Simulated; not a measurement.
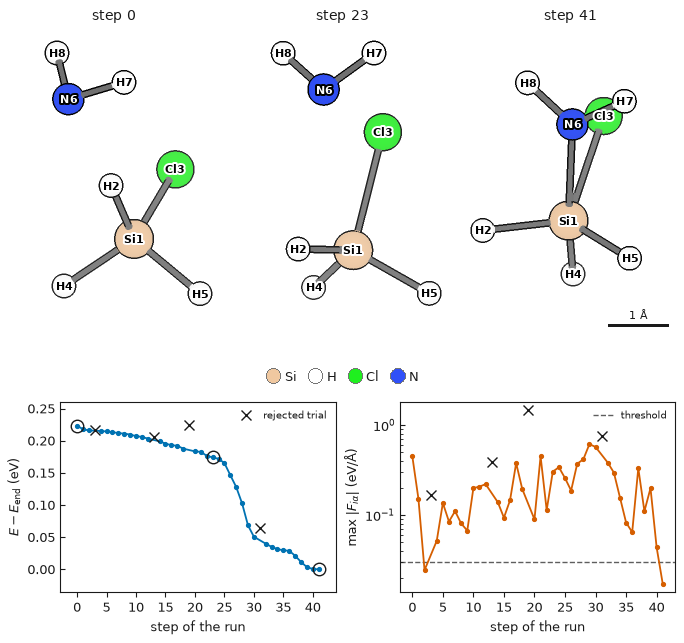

Frames of a relaxation of SiNH5Cl (multiplicity 2), marked on the history of the run. A ball-and-stick model, seen from a free direction.

The run was meant to prepare an end point of a later path (reaction) calculation, from a guessed geometry; whether the relaxed structure still is that end point isn't judged here.

Level of theory: UKS revPBE-D4/6-31G*. (collinear spin; force threshold 0.03 eV/Å; at most 50 steps)

Q: Describe the path.

A: The atom that moves furthest after the best rigid fit is H2 (1.61 Å). Largest moves by element: H 1.61 Å, Cl 1.33 Å, N 1.31 Å, Si 0.72 Å. Some distances before and after: Cl3–N6 4.783 → 2.529 Å, Si1–N6 3.732 → 2.012 Å, Si1–Cl3 2.091 → 2.247 Å, Si1–H2 1.475 → 1.505 Å. New bonds form, among them: Si1–N6 (3.73 → 2.01 Å). Among the angles between lasting bonds that change: Cl3–Si1–H4 108.3° → 89.7°, Cl3–Si1–H5 108.1° → 119.2°, H2–Si1–Cl3 108.5° → 119.3°. After 37 accepted moves (41 points after the start) the energy has fallen by 0.223 eV. The largest force component goes from 0.45 to 0.017 eV/Å. The line search rejected the trial steps at points 3, 13, 19, 31 of the run, counted from 0. The forces were under the threshold at step 2 (counted from 0), but the run went on from there. Cost: 75 s on 2 threads of Arm Neoverse V1 (shared host), peak memory 0.16 GiB. From step 0 to 23: Cl3 moves most (1.38 Å), energy −0.049 eV. From step 23 to 41: H5 moves most (1.11 Å), energy −0.174 eV.

```tsv
step	E − E(0), eV	largest force component, eV/Å	note
0	0.0000	0.4530	
1	-0.0056	0.1526	
2	-0.0074	0.0245	
3	-0.0068	0.1695	rejected
4	-0.0083	0.0519	
5	-0.0090	0.1367	
6	-0.0100	0.0851	
7	-0.0116	0.1111	
8	-0.0124	0.0810	
9	-0.0139	0.0675	
10	-0.0162	0.2003	
12	-0.0201	0.2217	
13	-0.0173	0.3886	rejected
15	-0.0278	0.0939	
17	-0.0312	0.3796	
18	-0.0357	0.1956	
20	-0.0400	0.0901	
21	-0.0407	0.4518	
23	-0.0494	0.3050	
25	-0.0582	0.2587	
26	-0.0770	0.1881	
28	-0.1209	0.4184	
30	-0.1727	0.5741	
31	-0.1593	0.7518	rejected
33	-0.1884	0.2979	
34	-0.1921	0.1574	
36	-0.1946	0.0648	
38	-0.2120	0.1108	
39	-0.2200	0.1999	
41	-0.2234	0.0173
```

Limits of the set-up: the start holds two separate molecules, 2.3 Å apart at their closest, whose relative position is a soft coordinate.
